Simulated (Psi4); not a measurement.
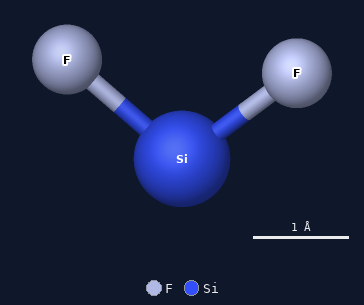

**Figure 1.** The input geometry (ball-and-stick view, seen at a tilt). Bond lengths as drawn: F–Si 1.60 Å.

**Geometry relaxation, with input and output: SiF$_{2}$ (part 1 of 3)**

The run: geometry relaxation of SiF$_{2}$, SMILES F[Si]F. Method and program: B3LYP/def2-TZVP, RKS, dispersion D3(BJ) (Psi4 1.11).

The geometry comes from this level: PBE0-D4/def2-TZVP.

Input file (job.dat):
```
memory 1.6 GB

molecule geom {
  0 1
  F      0.166300     1.246800     0.229400
  Si    -0.594900    -0.046400    -0.330100
  F      0.428600    -1.200400     0.100700
}

set basis def2-TZVP
set geom_maxiter 60

opt('b3lyp-d3bj2b')
print_variables()
```

Launched with:
```bash
psi4 -i job.dat -o job.out -n 1
```

What the program printed:
```
Psi4 1.11 release

gradient() will perform analytic gradient computation.

   => Loading Basis Set <=

    Name: DEF2-TZVP
    Role: ORBITAL
    Keyword: BASIS

   => B3LYP-D3(BJ): Empirical Dispersion <=

        s6 =       1.000000
        s8 =       1.988900
        a1 =       0.398100
        a2 =       4.421100

         ---------------------------------------------------------
                                   SCF
                              RKS Reference
                        1 Threads,   1525 MiB Core
         ---------------------------------------------------------

  ==> Geometry <==

    Molecular point group: cs
    Full point group: Cs

    Geometry (in Angstrom), charge = 0, multiplicity = 1:

       Center              X                  Y                   Z               Mass
    ------------   -----------------  -----------------  -----------------  -----------------
         F            0.348502005068     1.259061025814     0.000000000000    18.998403162730
         SI          -0.587743930103    -0.040275527538     0.000000000000    27.976926534650
         F            0.517005933302    -1.199751542515     0.000000000000    18.998403162730

  Running in cs symmetry.

  Rotational constants: A =      0.99991  B =      0.29216  C =      0.22610 [cm^-1]
  Rotational constants: A =  29976.59901  B =   8758.79539  C =   6778.26833 [MHz]
  Nuclear repulsion =  100.658413605206476

  Charge       = 0
  Multiplicity = 1
  Electrons    = 32
  Nalpha       = 16
  Nbeta        = 16

  ==> Algorithm <==

  SCF Algorithm Type is DF.
  DIIS enabled.
  MOM disabled.
  Fractional occupation disabled.
  Guess Type is SAD.
  Energy threshold   = 1.00e-08
  Density threshold  = 1.00e-08
  Integral threshold = 1.00e-12

  ==> Primary Basis <==

  Basis Set: DEF2-TZVP
    Blend: DEF2-TZVP
    Number of shells: 35
    Number of basis functions: 99
    Number of Cartesian functions: 114
    Spherical Harmonics?: true
    Max angular momentum: 3

  ==> DFT Potential <==

   => LibXC <=

    Version 7.1.2

   => Composite Functional: B3LYP-D3BJ2B <=

    B3LYP-d3bj2b Hyb-GGA Exchange-Correlation Functional

    Deriv               =              1
    GGA                 =           TRUE
    Meta                =          FALSE

    Exchange Hybrid     =           TRUE
    MP2 Hybrid          =          FALSE

   => Exchange Functionals <=

    0.0800   Slater exchange
    0.7200         Becke 88

   => Exact (HF) Exchange <=

    0.2000               HF

   => Correlation Functionals <=

    0.1900   Vosko, Wilk & Nusair (VWN5_RPA)
    0.8100   Lee, Yang & Parr

   => LibXC Density Thresholds  <==

    XC_HYB_GGA_XC_B3LYP:  1.00E-15

   => Molecular Quadrature <=

    Radial Scheme          =       TREUTLER
    Pruning Scheme         =           NONE
    Nuclear Scheme         =       TREUTLER

    Blocking Scheme        =         OCTREE
    BS radius alpha        =              1
    Pruning alpha          =              1
    Radial Points          =             75
    Spherical Points       =            302
    Total Points           =          65474
    Total Blocks           =            552
    Max Points             =            256
    Max Functions          =             96
    Weights Tolerance      =       1.00E-15

   => Loading Basis Set <=

    Name: (DEF2-TZVP AUX)
    Role: JKFIT
    Keyword: DF_BASIS_SCF

  ==> Integral Setup <==

  DFHelper Memory: AOs need 0.023 GiB; user supplied 0.970 GiB.
  SCF_SUBTYPE=INCORE selected. In-core MEM_DF algorithm will be used.
  Using in-core AOs.

  ==> MemDFJK: Density-Fitted J/K Matrices <==

    J tasked:                   Yes
    K tasked:                   Yes
    wK tasked:                   No
    Memory [MiB]:               992
    Algorithm:                 Core
    Schwarz Cutoff:           1E-12
    Mask sparsity (%):       1.8161
    Fitting Condition:        1E-10

   => Auxiliary Basis Set <=

  Basis Set: (DEF2-TZVP AUX)
    Blend: DEF2-UNIVERSAL-JKFIT
    Number of shells: 88
    Number of basis functions: 282
    Number of Cartesian functions: 341
    Spherical Harmonics?: true
    Max angular momentum: 4

  Cached 100.0% of DFT collocation blocks in 0.148 [GiB].

  Minimum eigenvalue in the overlap matrix is 4.5132769008E-03.
  Reciprocal condition number of the overlap matrix is 1.0377093887E-03.
    Using symmetric orthogonalization.

  ==> Pre-Iterations <==

  SCF Guess: Superposition of Atomic Densities via on-the-fly atomic UHF (no occupation information).

   -------------------------
    Irrep   Nso     Nmo
   -------------------------
     A'        67      67
     A"        32      32
   -------------------------
    Total      99      99
   -------------------------

  ==> Iterations <==

                           Total Energy        Delta E     RMS |[F,P]|

   @DF-RKS iter SAD:  -488.84382011914096   -4.88844e+02   0.00000e+00
   @DF-RKS iter   1:  -489.28761770075693   -4.43798e-01   8.51858e-03 DIIS/ADIIS
   @DF-RKS iter   2:  -489.06502887805055    2.22589e-01   1.43350e-02 DIIS/ADIIS
   @DF-RKS iter   3:  -489.39734277731003   -3.32314e-01   1.12961e-03 DIIS/ADIIS
   @DF-RKS iter   4:  -489.39901124734433   -1.66847e-03   9.14543e-05 DIIS
   @DF-RKS iter   5:  -489.39902118478250   -9.93744e-06   2.33423e-05 DIIS
   @DF-RKS iter   6:  -489.39902237985012   -1.19507e-06   2.41621e-06 DIIS
   @DF-RKS iter   7:  -489.39902239078668   -1.09366e-08   6.30048e-07 DIIS
   @DF-RKS iter   8:  -489.39902239152144   -7.34758e-10   1.63169e-07 DIIS
   @DF-RKS iter   9:  -489.39902239154895   -2.75122e-11   9.74111e-08 DIIS
   @DF-RKS iter  10:  -489.39902239156368   -1.47224e-11   3.32278e-09 DIIS
  Energy and wave function converged.

  ==> Post-Iterations <==

   Electrons on quadrature grid:
      Ntotal   =   31.9999850480 ; deviation = -1.495e-05

    Orbital Energies [Eh]
    ---------------------

    Doubly Occupied:

       1Ap   -66.191363     2Ap   -24.692738     3Ap   -24.692733
       4Ap    -5.343207     1App   -3.703733     5Ap    -3.700968
       6Ap    -3.697339     7Ap    -1.217195     8Ap    -1.195822
       9Ap    -0.572149    10Ap    -0.507552    11Ap    -0.478548
       2App   -0.475920     3App   -0.447303    12Ap    -0.430522
      13Ap    -0.298459

    Virtual:

       4App   -0.085981    14Ap     0.003624    15Ap     0.030431
      16Ap     0.166175     5App    0.174675    17Ap     0.207101
      18Ap     0.207845     6App    0.250209     7App    0.262925
      19Ap     0.328133    20Ap     0.356420    21Ap     0.380197
      22Ap     0.542058    23Ap     0.606908     8App    0.607113
      24Ap     0.628570     9App    0.639175    25Ap     0.682293
      10App    0.900157    11App    0.909889    26Ap     0.911236
      27Ap     0.923369    28Ap     0.930249    29Ap     0.936569
      12App    0.938469    30Ap     0.978098    31Ap     1.049442
      32Ap     1.058240    13App    1.084962    14App    1.142047
      15App    1.205888    33Ap     1.259008    34Ap     1.266551
      35Ap     1.379416    36Ap     1.595770    16App    1.940878
      37Ap     1.999961    38Ap     2.028747    17App    2.121805
      18App    2.382972    39Ap     2.414621    19App    2.431727
      40Ap     2.496510    41Ap     2.563452    42Ap     2.600514
      20App    3.214284    21App    3.214368    43Ap     3.240691
      44Ap     3.266662    45Ap     3.546087    46Ap     3.671386
      47Ap     3.926738    48Ap     3.971800    22App    5.902465
      49Ap     6.099089    50Ap     6.192390    23App    6.816289
      51Ap     6.819778    24App    6.837542    52Ap     6.839250
      25App    6.841008    53Ap     6.844450    54Ap     6.850280
      26App    6.866531    27App    6.873012    55Ap     6.880204
      28App    6.901230    56Ap     6.904396    57Ap     7.005549
      58Ap     7.163653    29App    8.227251    59Ap     8.268179
      60Ap     8.270604    30App    8.312333    61Ap     8.503755
      31App    8.511805    32App    8.525474    62Ap     8.586392
      63Ap     8.642041    64Ap     8.799608    65Ap    10.675429
      66Ap    56.757332    67Ap    56.812827

    Final Occupation by Irrep:
             Ap   App
    DOCC [    13,    3 ]
    NA   [    13,    3 ]
    NB   [    13,    3 ]

  @DF-RKS Final Energy:  -489.39902239156368

   => Energetics <=

    Nuclear Repulsion Energy =            100.6584136052064764
    One-Electron Energy =                -880.6410812389719922
    Two-Electron Energy =                 324.4116439160679306
    DFT Exchange-Correlation Energy =     -33.8260395437391495
    Empirical Dispersion Energy =          -0.0019591301269608
    VV10 Nonlocal Energy =                  0.0000000000000000
    Total Energy =                       -489.3990223915636761

Computation Completed

Properties will be evaluated at   0.000000,   0.000000,   0.000000 [a0]

Properties computed using the SCF density matrix

 Multipole Moments:

 ------------------------------------------------------------------------------------
     Multipole            Electronic (a.u.)      Nuclear  (a.u.)        Total (a.u.)
 ------------------------------------------------------------------------------------

 L = 1.  Multiply by 2.5417464519 to convert [e a0] to [Debye]
 Dipole X            :          0.3722565           -0.8292942           -0.4570376
 Dipole Y            :          0.0255216           -0.0568279           -0.0313063
 Dipole Z            :          0.0000000            0.0000000            0.0000000
 Magnitude           :                                                    0.4581086

 ------------------------------------------------------------------------------------

	total time  =          3 seconds =       0.05 minutes

         ------------------------------------------------------------
                                   SCF GRAD
         ------------------------------------------------------------

  ==> Geometry <==

    Molecular point group: cs
    Full point group: Cs

    Geometry (in Angstrom), charge = 0, multiplicity = 1:

       Center              X                  Y                   Z               Mass
    ------------   -----------------  -----------------  -----------------  -----------------
         F            0.348502005068     1.259061025814     0.000000000000    18.998403162730
         SI          -0.587743930103    -0.040275527538     0.000000000000    27.976926534650
         F            0.517005933302    -1.199751542515     0.000000000000    18.998403162730

  Nuclear repulsion =  100.658413605206476

  ==> Basis Set <==

  Basis Set: DEF2-TZVP
    Blend: DEF2-TZVP
    Number of shells: 35
    Number of basis functions: 99
    Number of Cartesian functions: 114
    Spherical Harmonics?: true
    Max angular momentum: 3

  ==> DFJKGrad: Density-Fitted SCF Gradients <==

    Gradient:                    1
    J tasked:                  Yes
    K tasked:                  Yes
    wK tasked:                  No
    Integrals threads:           1
    Memory [MiB]:             1144
    Schwarz Cutoff:          1E-12
    Fitting Condition:       1E-10

   => Auxiliary Basis Set <=

  Basis Set: (DEF2-TZVP AUX)
    Blend: DEF2-UNIVERSAL-JKFIT
    Number of shells: 88
    Number of basis functions: 282
    Number of Cartesian functions: 341
    Spherical Harmonics?: true
    Max angular momentum: 4

   => Molecular Quadrature <=

    Radial Scheme          =       TREUTLER
    Pruning Scheme         =           NONE
    Nuclear Scheme         =       TREUTLER

    Blocking Scheme        =         OCTREE
    BS radius alpha        =              1
    Pruning alpha          =              1
    Radial Points          =             75
    Spherical Points       =            302
    Total Points           =          65474
    Total Blocks           =            552
    Max Points             =            256
    Max Functions          =             96
    Weights Tolerance      =       1.00E-15

  -Total Gradient:
     Atom            X                  Y                   Z
    ------   -----------------  -----------------  -----------------
       1       -0.002410385692    -0.004253558864     0.000000000000
       2        0.005484076764     0.000379259540     0.000000000000
       3       -0.002964969469     0.003881724886     0.000000000000

	total time  =          0 seconds =       0.00 minutes

    			-----------------------------------------

    			 OPTKING 3.0: for geometry optimizations

    			        with contributions from

    			-----------------------------------------

	                            ===> Fragment 1 <==

	 Z (Atomic Numbers)          Masses                          Geom
	       9.000000            18.998403          0.65857334  2.37928051  0.00000000
	      14.000000            27.976927         -1.11067506 -0.07610972  0.00000000
	       9.000000            18.998403          0.97699962 -2.26720183  0.00000000

	 - Coordinate -           - BOHR/RAD -       - ANG/DEG -
	 R(1,2)           =         3.026414           1.601509
	 R(2,3)           =         3.026429           1.601517
	 B(1,2,3)         =         1.755970         100.609668
```

Run time: the Psi4 run behind this (3 atoms in its input) took 8.1 s on one thread of Intel Xeon 6975P-C (Granite Rapids). The host was shared with other jobs, which can slow a run.
